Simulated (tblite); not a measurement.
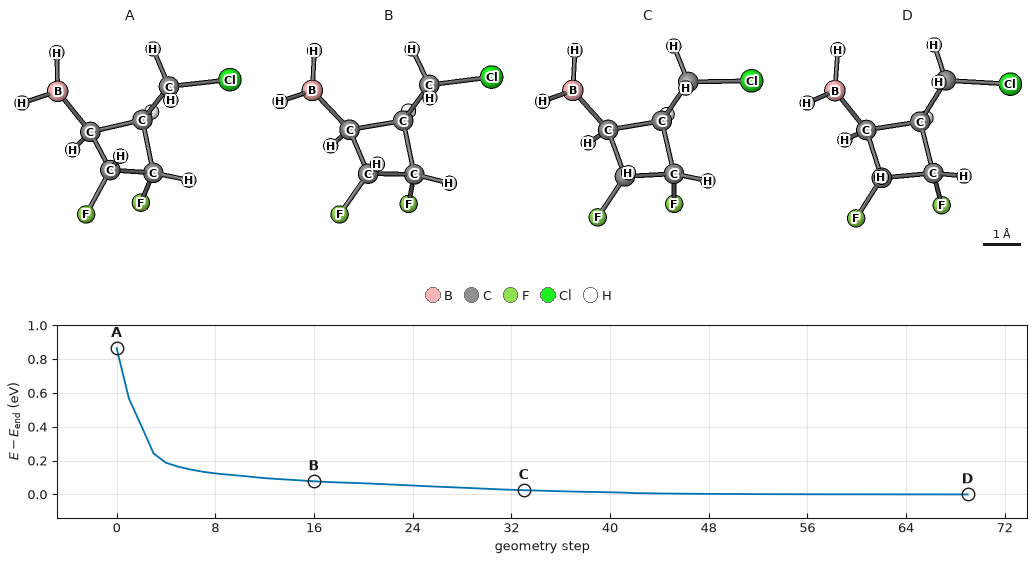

Frames of a relaxation of C$_{5}$H$_{8}$BClF$_{2}$, marked on the history of the run. A ball-and-stick model, seen at a tilt.

Theory: tblite, GFN2-xTB geometry optimisation, gas phase. 

**What happens along the run?**

After 69 geometry steps the energy has fallen by 0.866 eV. The largest move after the best rigid fit is that of an H atom, 0.73 Å. Largest moves by element: H 0.73 Å, F 0.69 Å, C 0.32 Å, Cl 0.20 Å, B 0.19 Å. Among the contacts that change: C–C 1.493 → 1.557 Å, C–C 1.509 → 1.544 Å, C–F 1.394 → 1.365 Å, C–H 1.116 → 1.089 Å. Among the angles between lasting bonds that change: F–C–H 116.9° → 106.8°, F–C–H 115.6° → 107.0°, B–C–H 112.8° → 104.9°. Among other motions, torsion angles change about C–C by about 25°, C–C by about 20°. Cost: 0.85 s on 1 thread of Arm Neoverse N1, on a shared host. From step 0 to 16: an F atom moves most (0.24 Å), energy −0.788 eV. From step 16 to 33: an F atom moves most (0.34 Å), energy −0.053 eV. From step 33 to 69: an F atom moves most (0.27 Å), energy −0.025 eV.
